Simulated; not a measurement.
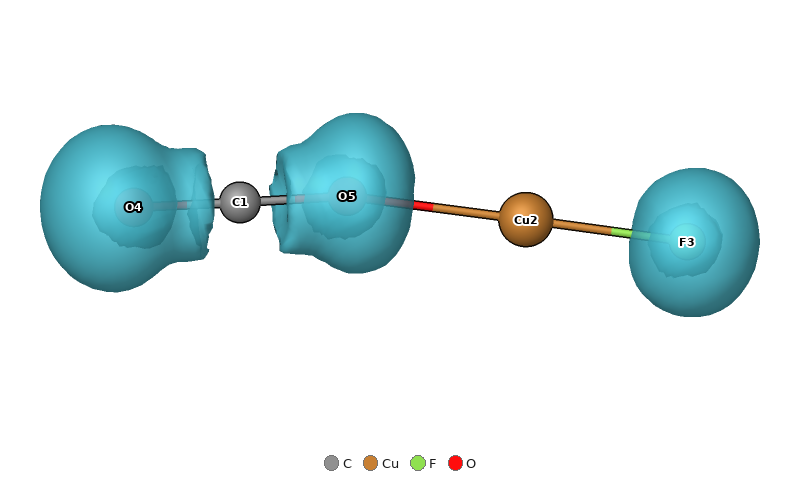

CCuFO2 (SMILES O=C=[O+][Cu-][F]). Isosurface of the electron localisation function at 0.75 (cyan), seen at an oblique angle. Core shells and regions of very low density are left out.

Geometry: B3LYP-D3(BJ)/def2-SVP.

Computed with isolated molecule in a Gaussian basis; Kohn-Sham density functional theory, functional PBE0.

Input file:

```
crystal:
  periodic: [false, false, false]
  atoms:
    - {symbol: C, position_ang: [-3.476319, 2.233617, -2.406234]}
    - {symbol: Cu, position_ang: [-3.373593, -0.550814, -1.078416]}
    - {symbol: F, position_ang: [-3.283115, -2.058246, -0.199940]}
    - {symbol: O, position_ang: [-3.484542, 3.325890, -2.780776]}
    - {symbol: O, position_ang: [-3.471014, 1.124004, -2.039693]}
basis:
  gaussian:
    orbitals: def2-TZVPD
hamiltonian:
  xc: pbe0
output: {forces: true, orbitals: {seedname: orbitals}}
```

Run with:

```sh
dft run input.yaml --threads 1 --pin off --max-ram 2610MiB --events-out events.jsonl --progress --plain --runs-dir runs
```

**Describe the localisation domains.**

The ELF exceeds this value in two regions on O in which the atom's valence shell and bonds are merged and one region wrapped around F (its valence shell).

Values along some short contacts:
C–O (1.15 Å): the ELF peaks at about 0.80 between the atoms; a short, multiple covalent bond. Cu–F (1.75 Å): the ELF peaks at about 0.80 in the valence shell of F, 0.5 Å from its nucleus, and is about 0.15 at the midpoint.

The run behind this (5 atoms in its input) needed 14 s on one thread of Arm Neoverse V1. The host was shared with other jobs. The program was a development build.
